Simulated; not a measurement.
## A hypothetical structure for CaMn2H2

Starting from a made-up structure for CaMn2H2, the aim is the relaxed cell, its shortest contacts and, where a second run follows, its electronic structure.

Method: DFT, PBE, plane-wave PAW, files of the set soft_1, scalar-relativistic, ferromagnetic start, cell and ions relaxed at zero pressure; PAW set soft_1.

## Step 1: The structure

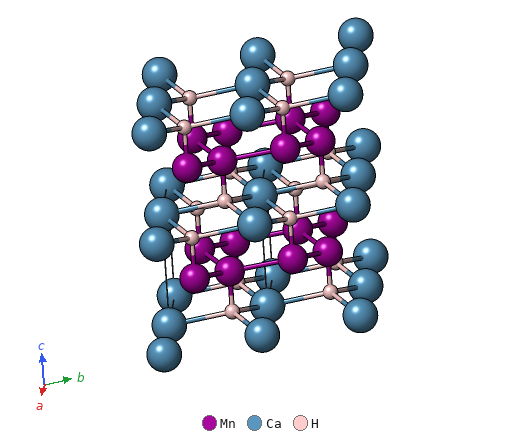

The cell as given, slightly off an axis (manganese purple, calcium blue, hydrogen pink). 2×2×2 cells are drawn. Bonds to atoms that aren't drawn are left out. Some periodic images of atoms are drawn too.

## Step 2: Relaxation of the guess

The guessed cell has no reason to be at equilibrium. It is relaxed with the atoms, within the space group of the guess.

input.yaml reads:

```yaml
crystal:
  lattice:
    - [4.206, 0.0, 0.0]
    - [-2.103, 3.642502848, 0.0]
    - [0.0, 0.0, 4.364]
  atoms:
    - { symbol: Mn, position: [0.666666667, 0.333333333, 0.5411], spin: 4.0 }
    - { symbol: Mn, position: [0.333333333, 0.666666667, 0.4589], spin: 4.0 }
    - { symbol: Ca, position: [0.0, 0.0, 0.0] }
    - { symbol: H, position: [0.666666667, 0.333333333, 0.9069] }
    - { symbol: H, position: [0.333333333, 0.666666667, 0.0931] }
magnetization:
  spin_polarized: true
kpoints:
  mp_grid: { grid: [7, 7, 6] }
scf:
  occupations: { method: fermi_dirac, width: 0.05 }
hamiltonian:
  xc: pbe
  pseudopotentials: { kind: paw, paw: { folder: soft_1 } }
relax:
  f_tol: 0.015
  max_steps: 70
  cell: {}
output:
  forces: true
  stress: true
```

Run with:

```sh
$ dft run input.yaml --threads 4 --pin off --max-ram 8192MiB --backend cpu --events-out ev --progress --plain --runs-dir out
```

Numbers of over 12 decimals in the logs are rounded to 6 here.

The program printed:

```text
Engine: dft, aarch64-unknown-linux-gnu
Pseudopotentials: kind: paw
Pseudopotential: Mn, paw, valence charge 15, recommended cutoff 420 eV (normal), soft_1/Mn.paw
Pseudopotential: Ca, paw, valence charge 10, recommended cutoff 420 eV (normal), soft_1/Ca.paw
Pseudopotential: H, paw, valence charge 1, recommended cutoff 420 eV (normal), soft_1/H.paw
Functional definition: PBE
  parameter kappa = 0.804
  parameter beta = 0.066725
  exchange = pbe_x(kappa = kappa, mu = beta*pi^2/3)
  correlation = pbe_c(beta = beta)
Crystal: 5 atoms, lattice volume = 66.858 Å³
Basis set: ecut = 420 eV, 1269 PW (Γ), exchange–correlation on 60×60×60 points (8 copies of the dense FFT grid, shifted against one another)
Bands: 30, of which v1, the nominal top of the filled ones, is band 21 counted from 1 (20 counted from 0)
Symmetry: 12 space group operations
Space group: P-3m1 (ITA 164), of the structure as read, at distance tolerance 4.1e-5 Å
Magnetic group: BNS 164.85 (UNI 1315), of the structure as read, at distance tolerance 4.1e-5 Å
k-points: 40 of 294
Non-local potential: Mn, projectors of the file, l = 0: 3, l = 1: 2, l = 2: 3, l = 3: 1
Non-local potential: Ca, projectors of the file, l = 0: 3, l = 1: 2, l = 2: 2
Non-local potential: H, projectors of the file, l = 0: 2, l = 1: 1
PAW form: soft (Blöchl's): semilocal exchange-correlation on the pseudo side does not see the compensation charge
PAW one-centre angular grid: Mn, 590 points (default); XC on 64 Gauss nodes
PAW one-centre angular grid: Ca, 110 points (default); XC on 64 Gauss nodes
PAW one-centre angular grid: H, 110 points (default); XC on 64 Gauss nodes
Initial density: superposition of atomic densities (chi_scale 0.1, normalization cell, long waves kept (reshape's long-wave potential 0.02 eV rms))
Starting moments: Σ|m| = 8 μB on 2 of 5 sites
Initial wavefunctions: pseudopotential atomic-orbital guess
Functional: x = pbe(κ = 0.804, μ = 0.219515), c = pbe(β = 0.066725)
SCF iter   1: F=—  HF=-9644.106371 eV  |F-HF|=—  |Δ(HF+E_count)|=         —  Δρ=5.52e-2 (↑5.52e-2 ↓2.80e-2)  dr2=4.30e0  dr2_m=3.48e-1  M=7.265 μB ∫|m|=7.485 μB  β_m=0.30  ethr=3.10e-3  ⟨swp⟩=7.2  Hψ=11095  notcnv=0
Mixer restart at iter 1: flushing history
preconditioner: auto → Kerker (q_TF=auto, 2.525 Å⁻¹)  [metal: Δε(μ)=0.001 eV  Ē_g=5.339 eV  σ=0.050 eV  W_gap=0.00  n_scr=20 (ndim 8)  ℏωp=19.3 eV  f_vac=0.000  D(μ)=5.82/eV (n_scr^D=70)]
spin=Collinear: Kerker preconditioning applied to the charge; magnetization (m = ρ↑ − ρ↓) channel mixes plain (no charge-response kernel on spin).
SCF iter   2: F=—  HF=-9643.056541 eV  |F-HF|=—  |Δ(HF+E_count)|=    1.05e0  Δρ=2.11e-2 (↑2.11e-2 ↓2.10e-2)  dr2=1.05e0  dr2_m=7.48e-2  M=7.317 μB ∫|m|=7.529 μB  β_m=0.39  ethr=3.10e-3  ⟨swp⟩=2.1  Hψ=4118  notcnv=0  defer=119
SCF iter   3: F=—  HF=-9643.248556 eV  |F-HF|=—  |Δ(HF+E_count)|=   1.92e-1  Δρ=1.84e-2 (↑9.67e-3 ↓1.84e-2)  dr2=3.09e-1  dr2_m=5.75e-2  M=7.143 μB ∫|m|=7.370 μB  β_m=0.69  ethr=2.50e-3  ⟨swp⟩=2.0  Hψ=3235  notcnv=0  defer=124
SCF iter   4: F=—  HF=-9643.852777 eV  |F-HF|=—  |Δ(HF+E_count)|=   6.04e-1  Δρ=1.58e-2 (↑5.61e-3 ↓1.58e-2)  dr2=1.75e-1  dr2_m=6.04e-2  M=6.763 μB ∫|m|=7.021 μB  β_m=0.77  ethr=7.36e-4  ⟨swp⟩=2.1  Hψ=3987  notcnv=0  defer=134
SCF iter   5: F=—  HF=-9648.138732 eV  |F-HF|=—  |Δ(HF+E_count)|=         —  Δρ=1.97e-1 (↑1.97e-1 ↓1.56e-1)  dr2=1.00e0  dr2_m=1.89e1  M=0.703 μB ∫|m|=1.046 μB  β_m=1.00  ethr=4.17e-4  ⟨swp⟩=2.5  Hψ=3803  notcnv=0  defer=134
Mixer restart at iter 5: flushing history
SCF iter   6: F=—  HF=-9645.329422 eV  |F-HF|=—  |Δ(HF+E_count)|=    2.81e0  Δρ=5.45e-2 (↑1.61e-2 ↓5.45e-2)  dr2=2.47e0  dr2_m=2.51e-1  M=0.221 μB ∫|m|=0.377 μB  β_m=0.85  ethr=1.19e-4  ⟨swp⟩=3.5  Hψ=6674  notcnv=0  defer=132
SCF iter   7: F=—  HF=-9645.733579 eV  |F-HF|=—  |Δ(HF+E_count)|=   4.04e-1  Δρ=5.81e-2 (↑5.81e-2 ↓3.76e-2)  dr2=4.21e0  dr2_m=7.17e-2  M=0.033 μB ∫|m|=0.148 μB  β_m=0.63  ethr=1.19e-4  ⟨swp⟩=4.1  Hψ=7980  notcnv=0  defer=118
SCF iter   8: F=—  HF=-9644.832091 eV  |F-HF|=—  |Δ(HF+E_count)|=   9.01e-1  Δρ=1.71e-2 (↑1.71e-2 ↓3.17e-3)  dr2=1.35e-1  dr2_m=4.39e-2  M=0.033 μB ∫|m|=0.114 μB  β_m=0.82  ethr=1.19e-4  ⟨swp⟩=3.0  Hψ=6305  notcnv=0  defer=138
SCF iter   9: F=—  HF=-9644.801185 eV  |F-HF|=—  |Δ(HF+E_count)|=   3.09e-2  Δρ=9.49e-4 (↑5.64e-4 ↓9.49e-4)  dr2=8.95e-4  dr2_m=9.42e-5  M=-0.004 μB ∫|m|=0.011 μB  β_m=0.77  ethr=1.19e-4  ⟨swp⟩=2.1  Hψ=4988  notcnv=0  defer=135
SCF iter  10: F=—  HF=-9644.801639 eV  |F-HF|=—  |Δ(HF+E_count)|=   4.54e-4  Δρ=5.96e-4 (↑4.18e-4 ↓5.96e-4)  dr2=4.99e-4  dr2_m=2.10e-5  M=-0.002 μB ∫|m|=0.007 μB  β_m=0.89  ethr=2.13e-6  ⟨swp⟩=1.8  Hψ=2778  notcnv=0  defer=135
SCF iter  11: F=—  HF=-9644.801769 eV  |F-HF|=—  |Δ(HF+E_count)|=   1.30e-4  Δρ=8.40e-5 (↑8.40e-5 ↓7.75e-5)  dr2=6.97e-6  dr2_m=2.66e-6  M=-0.000 μB ∫|m|=0.002 μB  β_m=0.94  ethr=1.19e-6  ⟨swp⟩=2.0  Hψ=2984  notcnv=0  defer=135
SCF iter  12: F=—  HF=-9644.801819 eV  |F-HF|=—  |Δ(HF+E_count)|=   5.02e-5  Δρ=7.38e-5 (↑4.24e-5 ↓7.38e-5)  dr2=8.43e-6  dr2_m=3.78e-7  M=0.000 μB ∫|m|=0.001 μB  β_m=0.97  ethr=1.66e-8  ⟨swp⟩=2.4  Hψ=3808  notcnv=0  defer=135
SCF iter  13: F=—  HF=-9644.801819 eV  |F-HF|=—  |Δ(HF+E_count)|=   1.11e-7  Δρ=2.68e-5 (↑2.03e-5 ↓2.68e-5)  dr2=1.39e-6  dr2_m=5.61e-8  M=0.000 μB ∫|m|=0.001 μB  β_m=0.91  ethr=1.66e-8  ⟨swp⟩=2.2  Hψ=2870  notcnv=0  defer=135
SCF iter  14: F=—  HF=-9644.801819 eV  |F-HF|=—  |Δ(HF+E_count)|=   2.96e-7  Δρ=5.68e-6 (↑5.26e-6 ↓5.68e-6)  dr2=3.63e-8  dr2_m=1.38e-8  M=0.000 μB ∫|m|=0.000 μB  β_m=0.95  ethr=3.32e-9  ⟨swp⟩=2.2  Hψ=3260  notcnv=0  defer=135
SCF iter  15: F=—  HF=-9644.801819 eV  |F-HF|=—  |Δ(HF+E_count)|=   2.53e-9  Δρ=1.47e-6 (↑1.27e-6 ↓1.47e-6)  dr2=5.75e-9  dr2_m=3.08e-10  M=0.000 μB ∫|m|=0.000 μB  β_m=0.98  ethr=8.64e-11  ⟨swp⟩=2.4  Hψ=3608  notcnv=0  defer=135
SCF iter  16: F=-9644.801819 eV  HF=-9644.801819 eV  |F-HF|=3.71e-10  |Δ(HF+E_count)|=  1.62e-10  Δρ=4.51e-7 (↑3.92e-7 ↓4.51e-7)  dr2=6.07e-10  dr2_m=1.10e-11  M=0.000 μB ∫|m|=0.000 μB  ethr=1.37e-11  ⟨swp⟩=1.7  Hψ=6408  notcnv=0
WARN: the starting moments were not kept: the SCF closed with an absolute magnetisation of 1.2e-5 μB, where they sum to 8 μB in size (2 sites). That is at most 0.1 of that sum. Measured as dr2_m measures the in/out step, that magnetisation stands 4.8e-11 eV from none, at or under the dr2_threshold of 1.0e-7 eV: it is no larger than a step whose dr2_m would equal this threshold. The system may hold no moment; this SCF [...]
SCF 1 converged in 16 iterations: F = -9644.801819 eV  dr2 = 6.07e-10
[...]
relax step   8: F+E_penalty+E_count = -9646.19477804 eV  Δ(F+E_penalty+E_count) = -9.394e-5 eV  max|allowed force component| = 1.265e-3 eV/Å  Δτ_max = 0.0011 Å  P = -0.006 GPa  Ω = 59.657 Å³  energy of the carried Pulay correction = +5.826e-3 eV  (6 SCF iters, dr2 threshold 1.36e-7 eV, accepted)
relax step   9: F+E_penalty+E_count = -9646.20483979 eV  Δ(F+E_penalty+E_count) = -1.006e-2 eV  max|allowed force component| = 7.744e-3 eV/Å  Δτ_max = 0.0000 Å  P = +0.339 GPa  Ω = 59.657 Å³  stress off target by 1.09e0 GPa  SCF on the basis re-selected at this cell (its energy is not comparable with the rows above)  (10 SCF iters)
relax step  10: F+E_penalty+E_count = -9646.20626656 eV  Δ(F+E_penalty+E_count) = -1.427e-3 eV  max|allowed force component| = 2.529e-3 eV/Å  Δτ_max = 0.0059 Å  P = +0.072 GPa  Ω = 59.932 Å³  energy of the carried Pulay correction = -2.723e-4 eV  (6 SCF iters, dr2 threshold 5.00e-7 eV, accepted)
relax step  11: F+E_penalty+E_count = -9646.20626856 eV  Δ(F+E_penalty+E_count) = -2.003e-6 eV  max|allowed force component| = 2.935e-3 eV/Å  Δτ_max = 0.0011 Å  P = -0.009 GPa  Ω = 60.008 Å³  energy of the carried Pulay correction = -3.479e-4 eV  (6 SCF iters, dr2 threshold 1.29e-7 eV, accepted)
iter 1 solved again at ethr=3.10e-6 eV; its pass at ethr=3.10e-3 eV (dr2=1.30e-3 eV) is discarded
SCF iter   1: F=—  HF=-9646.206572 eV  |F-HF|=—  |Δ(HF+E_count)|=         —  Δρ=5.32e-5 (↑5.32e-5 ↓5.32e-5)  dr2=2.05e-7  dr2_m=2.91e-11  M=-0.000 μB ∫|m|=0.000 μB  β_m=0.65  ethr=3.10e-6  ⟨swp⟩=2.5  Hψ=15870  notcnv=0
eigensolver tolerance schedule: the retry pair's looser diagonalisation over-reported the residual by 6336.13 of it (diagonalisation noise at an unbounded share of the residual, at the tolerance the schedule requests for it); recorded, not acted on — ethr = c·dr2/N_el stays at c = 1.0e-1
preconditioner: auto → Resta (q_TF=auto, 2.571 Å⁻¹)  ε∞=6.3  [insulator: Δε(μ)=0.159 eV  Ē_g=10.229 eV  σ=0.050 eV  W_gap=0.65  n_scr=22 (ndim 8)  ℏωp=23.5 eV  f_vac=0.000  D(μ)=1.04/eV (n_scr^D=2)  ε∞_Penn≈6.3]
spin=Collinear: Resta preconditioning applied to the charge; magnetization (m = ρ↑ − ρ↓) channel mixes plain (no charge-response kernel on spin).
SCF iter   2: F=—  HF=-9646.206617 eV  |F-HF|=—  |Δ(HF+E_count)|=   4.47e-5  Δρ=1.91e-5 (↑1.91e-5 ↓1.91e-5)  dr2=2.64e-8  dr2_m=8.27e-12  M=-0.000 μB ∫|m|=0.000 μB  β_m=0.65  ethr=4.89e-10  ⟨swp⟩=2.6  Hψ=4371  notcnv=0
SCF iter   3: F=—  HF=-9646.206623 eV  |F-HF|=—  |Δ(HF+E_count)|=   6.08e-6  Δρ=1.15e-6 (↑1.15e-6 ↓1.12e-6)  dr2=2.18e-9  dr2_m=1.16e-12  M=-0.000 μB ∫|m|=0.000 μB  β_m=0.67  ethr=6.29e-11  ⟨swp⟩=2.0  Hψ=3158  notcnv=0
SCF iter   4: F=—  HF=-9646.206624 eV  |F-HF|=—  |Δ(HF+E_count)|=   1.28e-6  Δρ=9.12e-7 (↑9.12e-7 ↓8.98e-7)  dr2=1.48e-9  dr2_m=5.13e-13  M=-0.000 μB ∫|m|=0.000 μB  β_m=0.84  ethr=5.19e-12  ⟨swp⟩=2.0  Hψ=3826  notcnv=0
SCF iter   5: F=—  HF=-9646.206624 eV  |F-HF|=—  |Δ(HF+E_count)|=   1.11e-8  Δρ=6.38e-7 (↑6.38e-7 ↓6.26e-7)  dr2=1.20e-9  dr2_m=6.45e-14  M=-0.000 μB ∫|m|=0.000 μB  β_m=0.92  ethr=3.53e-12  ⟨swp⟩=2.0  Hψ=3124  notcnv=0
SCF iter   6: F=—  HF=-9646.206624 eV  |F-HF|=—  |Δ(HF+E_count)|=   1.10e-9  Δρ=7.43e-7 (↑7.43e-7 ↓7.39e-7)  dr2=8.94e-10  dr2_m=1.29e-14  M=0.000 μB ∫|m|=0.000 μB  β_m=0.83  ethr=2.86e-12  ⟨swp⟩=2.5  Hψ=4214  notcnv=0
SCF iter   7: F=—  HF=-9646.206624 eV  |F-HF|=—  |Δ(HF+E_count)|=  5.44e-10  Δρ=2.55e-7 (↑2.55e-7 ↓2.54e-7)  dr2=9.10e-11  dr2_m=1.73e-15  M=0.000 μB ∫|m|=0.000 μB  β_m=0.91  ethr=2.13e-12  ⟨swp⟩=2.0  Hψ=3110  notcnv=0
SCF iter   8: F=—  HF=-9646.206624 eV  |F-HF|=—  |Δ(HF+E_count)|=  1.11e-10  Δρ=6.52e-8 (↑6.50e-8 ↓6.52e-8)  dr2=4.69e-12  dr2_m=3.54e-17  M=0.000 μB ∫|m|=0.000 μB  β_m=0.94  ethr=1.00e-12  ⟨swp⟩=2.0  Hψ=2907  notcnv=0
SCF iter   9: F=-9646.206624 eV  HF=-9646.206624 eV  |F-HF|=3.64e-12  |Δ(HF+E_count)|=  9.09e-12  Δρ=5.00e-8 (↑4.99e-8 ↓5.00e-8)  dr2=5.94e-12  dr2_m=3.61e-18  M=-0.000 μB ∫|m|=0.000 μB  ethr=1.00e-12  ⟨swp⟩=2.1  Hψ=6836  notcnv=0
the starting moments were not kept: the SCF closed with an absolute magnetisation of 3.8e-9 μB, where they sum to 8 μB in size (2 sites). That is at most 0.1 of that sum. Measured as dr2_m measures the in/out step, that magnetisation stands 2.9e-18 eV from none, at or under the dr2_threshold of 5.0e-11 eV: it is no larger than a step whose dr2_m would equal this threshold.
SCF 12 converged in 9 iterations: F = -9646.206624 eV  dr2 = 5.94e-12
relax step  12: F+E_penalty+E_count = -9646.20662430 eV  Δ(F+E_penalty+E_count) = -3.557e-4 eV  max|allowed force component| = 3.091e-3 eV/Å  Δτ_max = 0.0000 Å  P = -0.005 GPa  Ω = 60.008 Å³  stress off target by 1.53e-2 GPa  SCF on the basis re-selected at this cell (its energy is not comparable with the rows above)  (9 SCF iters)
basis re-selected at this cell: Δ(F+E_penalty+E_count) = -3.557e-4 eV, ΔP = +0.004 GPa vs the last step (what re-selecting the basis moved, of the pressure what is left beyond the Pulay correction that the steps carried, after the strain that the cell walked since its last selection, with what the two solves' SCF thresholds leave and, on support functions, any second-order correction that the steps lacked; it is no m [...]
SCF converged after 9 iterations
Magnetization: -0.0000 μB (21.0000 up, 21.0000 down)
Absolute magnetization: 0.0000 μB (∫|ρ↑−ρ↓|, with the PAW one-centre terms)
Spin contamination: 0.0000 ħ² per cell (⟨S²⟩ above its minimum at these occupations)
Per-site moments (μB) at R_I (Å): [(6.923685800839225e-10, 0.653077), (6.923685589181583e-10, 0.653077), (-1.4813101167017848e-10, 0.933187), (5.882552549956898e-11, 0.653077), (5.882562693493523e-11, 0.653077)]
Free energy (F): -9646.206624 eV
Harris-Foulkes:  -9646.206624 eV  (|F-HF|=3.64e-12)
Internal energy: -9646.195976 eV  (E = F + TS)
E sigma→0 (E₀):  -9646.201300 eV
Entropy (-TS):   -0.010648 eV (-2.130 meV/atom)
Fermi energy:    10.566659 eV
--- Per-component energies (eV) ---
  E_band       = -696.693405
  E_kinetic    = 926.251039
  E_local      = -6367.185767  (includes V_loc(G=0)·N_el)
  E_nonlocal   = 1004.233109
  E_hartree    = 2487.854473
  E_xc         = -366.671808
  E_vxc        = -464.565455  (∫ρ·V_xc dr)
  E_paw        = -3518.872993  (= ΣΔE_a)
  E_vpaw       = -771.133192  (= ΣTr[D̂ρ^β])
  E_aug_tail   = -0.001856  (compensation charges beyond the density's cutoff)
  E_ewald      = -3811.802172
  E_smearing   = -0.010648  (= −TS)
  E_closure    = -0.000000  (closes the sum)
  Σ components = -9646.206624   (vs F -9646.206624, Δ=0.00e0)
--- Forces (eV/Å), atoms counted from 1 ---
  atom   1  Mn     0.00000000     0.00000000    -0.00309136
  atom   2  Mn     0.00000000    -0.00000000     0.00309136
  atom   3  Ca     0.00000000     0.00000000     0.00000000
  atom   4  H      0.00000000     0.00000000     0.00061266
  atom   5  H     -0.00000000    -0.00000000    -0.00061266
  max |Σ_I F_I| component: 3.70e-17 eV/Å
--- Stress (GPa, compression-positive) ---
       -0.015268      -0.000000       0.000000
        0.000000      -0.015268       0.000000
        0.000000       0.000000       0.014414
  P = ⅓ Tr σ = -0.0054 GPa (-0.054 kbar)
--- Relaxed structure (10 steps of the walk, 10 accepted, 2 SCFs on fresh bases) ---
  F+E_penalty+E_count = -9646.20662430 eV   max|allowed force component| = 3.091e-3 eV/Å   (the final SCF, on the basis selected at the relaxed cell)
  cell:  # Å, volume = 60.0082 Å³
    - [3.677388, 0, 2.2624065186350932e-17]
    - [-1.838694, 3.184711, -1.131203259317546e-17]
    - [2.347394685628539e-17, 0, 5.123904]
  atoms:
    - { symbol: Mn, position: [0.666667, 0.333333, 0.538567] }
    - { symbol: Mn, position: [0.333333, 0.666667, 0.461433] }
    - { symbol: Ca, position: [0, 0, 3.378815202979574e-19] }
    - { symbol: H, position: [0.666667, 0.333333, 0.847554] }
    - { symbol: H, position: [0.333333, 0.666667, 0.152446] }
```

Run time: 33 s. Hardware: 4 threads of Arm Neoverse V1, shared host; peak memory 0.45 GiB.

Relaxation path:

```
step  energy less that of the first step (eV)  largest force component (eV/Å)  pressure (GPa)  volume (Å³)
   1                                   0.0000                          0.9636          -11.52        66.86
   2                                  -0.7036                          0.2964           -5.98        60.80
   3                                  -1.1377                          0.7795            1.00        57.31
   4                                  -1.3195                          0.0663            1.54        57.97
   5                                  -1.3880                          0.1027            0.42        59.41
   6                                  -1.3927                          0.0764            0.06        59.61
   7                                  -1.3929                          0.0464           -0.06        59.68
   8                                  -1.3930                          0.0013           -0.01        59.66
  9*                                  -1.4030                          0.0077            0.34        59.66
  10                                  -1.4044                          0.0025            0.07        59.93
  11                                  -1.4044                          0.0029           -0.01        60.01
 12*                                  -1.4048                          0.0031           -0.01        60.01
```

Relaxation steps marked * repeat the geometry before them on a plane-wave basis chosen anew for their cell, so energy and pressure can jump there.

Forces are held to the 12 operations that the run works with; a distortion that breaks them can't arise in this run.

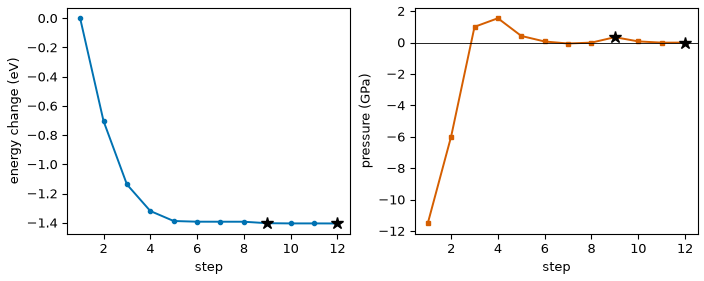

Energy and pressure along the relaxation. Stars mark steps on a basis chosen anew.

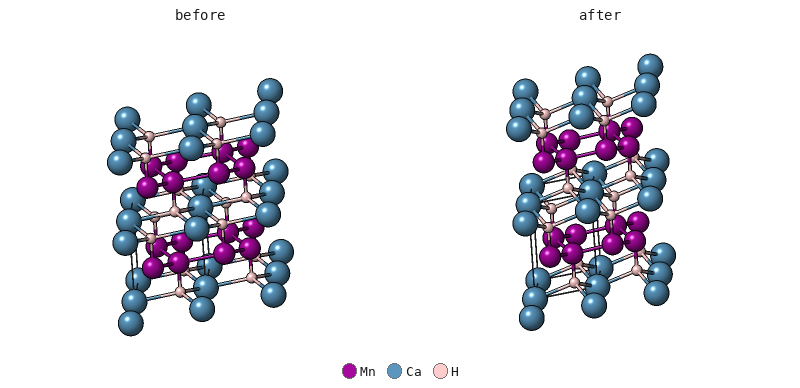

The structure before and after the relaxation, drawn at the same scale. Bonds to atoms that aren't drawn are left out.

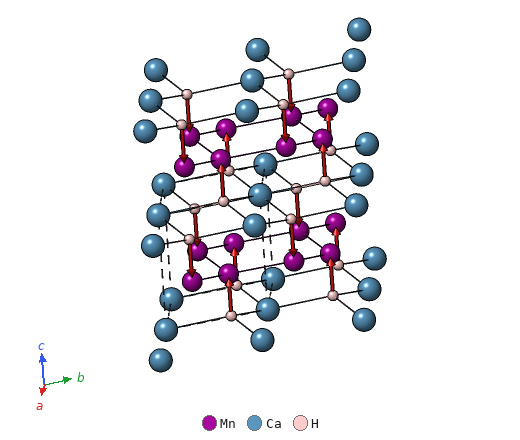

Displacements in the relaxation, exaggerated, measured against the changing cell; the longest in the cell stands for 0.30 Å. Bonds to atoms that aren't drawn are left out. 2×2×2 cells are drawn. Some periodic images of atoms are drawn too.

```
     cell as run  before  after   change
           a (Å)   4.206  3.677  -12.6 %
           b (Å)   4.206  3.677  -12.6 %
           c (Å)   4.364  5.124  +17.4 %
volume (Å³/atom)   13.37  12.00  -10.2 %
```

The atoms that moved most (Å, as changes of fractional coordinates times the final cell):

```
atom     dx     dy      dz  length
  H5  0.000  0.000   0.304   0.304
  H4  0.000  0.000  -0.304   0.304
 Mn2  0.000  0.000   0.013   0.013
 Mn1  0.000  0.000  -0.013   0.013
```

Final coordinates:

```xyz
5
Lattice="3.6774 0.0000 0.0000 -1.8387 3.1847 0.0000 0.0000 0.0000 5.1239" Properties=species:S:1:pos:R:3 pbc="T T T"
Mn    1.8387    1.0616    2.7596
Mn    0.0000    2.1231    2.3643
Ca    0.0000    0.0000    0.0000
H     1.8387    1.0616    4.3428
H     0.0000    2.1231    0.7811
```

This step gave:

```yaml
free_energy: -9646.2066 eV
energy_at_zero_smearing: -9646.2013 eV
smearing_term_ts: 0.01065 eV
fermi_energy: 10.57 eV
electrons: 42
symmetry_operations: 12
pressure: -0.005374 GPa
```

Shortest distances by pair of elements, guess and relaxed (not always the same contact):

```
 pair  guess (Å)  relaxed (Å)
 H–Mn      1.596        1.583
Mn–Mn      2.455        2.160
 Ca–H      2.462        2.262
  H–H      2.561        2.636
Ca–Mn      3.148        3.178
```

The relaxation ends with a largest force component of 0.0031 eV/Å and a pressure of -0.01 GPa. No moment survives the cycle: this start ends non-magnetic.

## Step 3: Outcome

```
space group, relaxed : P-3m1
conventional cell    : a = 3.677, b = 3.677, c = 5.124 Å; α = 90.0°, β = 90.0°, γ = 120.0°
volume per atom      : 12.00 Å³ (guess 13.37)
total moment         : 0.00 μB in the cell of 5 atoms
```

What this shows: CaMn2H2 relaxes to P-3m1 with a = 3.677, b = 3.677 and c = 5.124 Å. The guessed volume was 11 % too large. The space group P-3m1 was held in the relaxation, so the end point is a stationary structure within it and may be a saddle against distortions or other arrangements. The moments died out from this one start and weren't seeded again at the relaxed cell. Mesh and cutoff weren't tested. A vector of the cell changed its length by 17 %, more than the volume shows. No dispersion term is used, so weakly bound directions may come out too long. Nothing here tests whether the compound is stable against decomposition.

[Logs are printed without paths, hosts, clocks, repeated set-up lines and the standing remarks that a program may print on its own settings, such as how far it seeks lower states.]

[Hosts, paths, dates, database ids (printed as entryN), source tags and the programs' standing remarks are cut or masked in the printed files.]
